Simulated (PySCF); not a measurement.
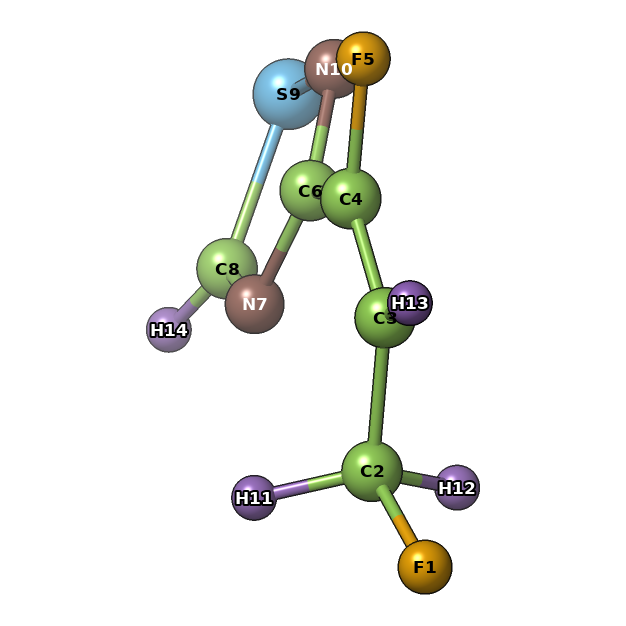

C6 lies behind C4. The molecule seen a little off the C4–C6 bond, C4 in front. Distant atoms are faded towards the background colour. Geometry: a frame of a GFN2-xTB molecular-dynamics simulation, not a minimum.

### What is the torsion angle F5–C4–C6–N7? The sign is positive where the front bond must turn clockwise to cover the back bond.

−163°, antiperiplanar (anti).

The PBE0/pcSseg-1 NMR shielding run behind this (14 atoms in its input) took 78 s (wall time) on one thread (processor not recorded).
